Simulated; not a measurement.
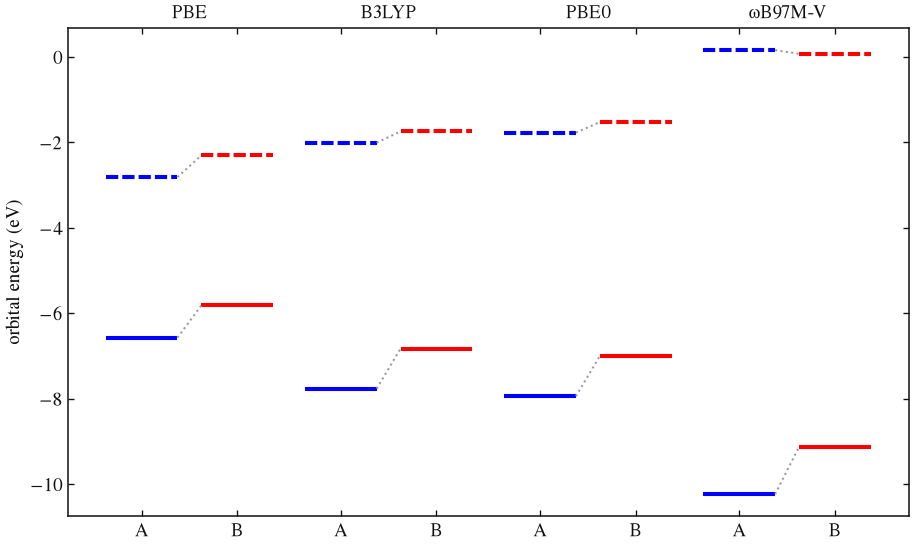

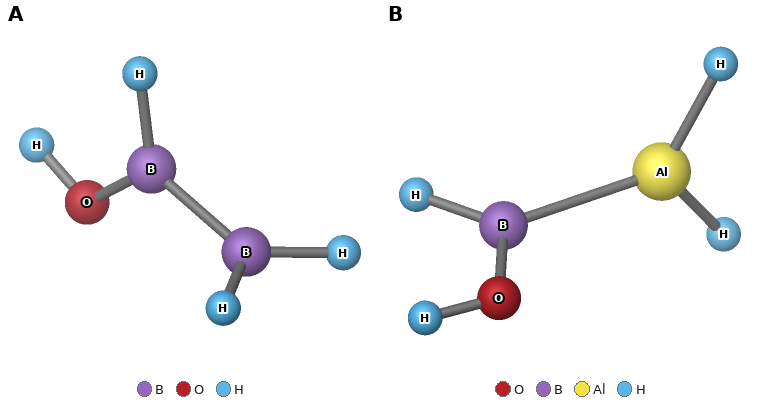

One change: A, B₂H₄O (SMILES BBO), becomes B, AlBH₄O (SMILES O[BH][AlH2]). BH₂ on B is replaced by AlH₂. HOMO (solid) and LUMO (dashed) computed in def2-TZVPP at PBE0-D4/def2-TZVP geometries, both minima by their frequencies, gas phase. Empty levels above zero depend strongly on the basis.

Question: What does the change do to HOMO and LUMO?

Answer: PBE: the HOMO rises by 0.76 eV, the LUMO rises by 0.51 eV, and the separation goes from 3.76 to 3.51 eV. B3LYP: the HOMO rises by 0.94 eV, the LUMO rises by 0.27 eV, and the separation goes from 5.76 to 5.08 eV. PBE0: the HOMO rises by 0.94 eV, the LUMO rises by 0.24 eV, and the separation goes from 6.17 to 5.47 eV. ωB97M-V: the HOMO rises by 1.10 eV, the LUMO falls by 0.09 eV, and the separation goes from 10.39 to 9.20 eV.

Question: Do the functionals agree on the effect?

Answer: Not on every direction; the HOMO shift lies between 0.76 and 1.10 eV and the LUMO shift between −0.09 and 0.51 eV, while the separations themselves differ by up to 6.6 eV between functionals.
